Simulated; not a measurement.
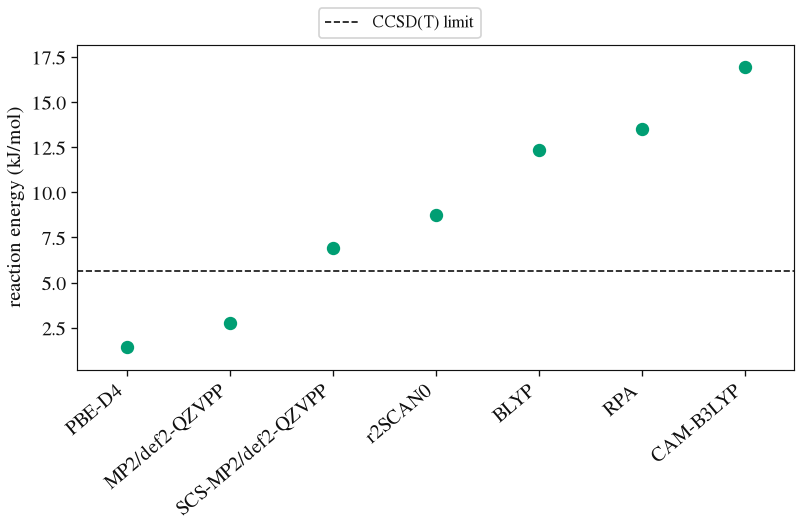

Electronic reaction energy of CH₅BrO₂Si (C[Si](O)(O)Br) + HCl (Cl) → CH₄BrClOSi (C[Si](O)(Cl)Br) + H₂O (O) (SMILES in brackets) at several levels (functionals in def2-TZVPP unless a basis is named), isolated molecules at PBE0-D4 triple-zeta geometries, minima by their frequencies, no zero-point or thermal terms. The line is frozen-core CCSD(T) at the basis limit (MP2 extrapolated from triple and quadruple zeta, plus CCSD(T) less MP2 in a smaller set). RPA holds a correlation term that converges slowly with the basis, so part of the distance to the limit is basis error. No dispersion term is added to r2SCAN0, BLYP and CAM-B3LYP. The distance of MP2/def2-QZVPP and SCS-MP2/def2-QZVPP to the limit includes basis error. The limit lies 6.2 kJ/mol from CCSD(T)/def2-TZVPP, so the line itself is uncertain by a part of that.

What do zero-point energy and temperature add?

Answer. Zero-point change 5.8 kJ/mol; at 298.15 K and 1 bar the CCSD(T) limit plus thermal terms gives an enthalpy of reaction of 12.0 and a free energy of 11.1 kJ/mol (harmonic PBE0-D4 modes, ideal gas).

Which level comes closest to the line (CCSD(T) limit), and which misses most?

Answer. Closest SCS-MP2/def2-QZVPP (6.9 kJ/mol), against 5.7 kJ/mol; farthest CAM-B3LYP (16.9 kJ/mol).

Note: no scalar relativity up to krypton; outer-core shells are correlated without core-valence functions, which makes the correlated values less sure.
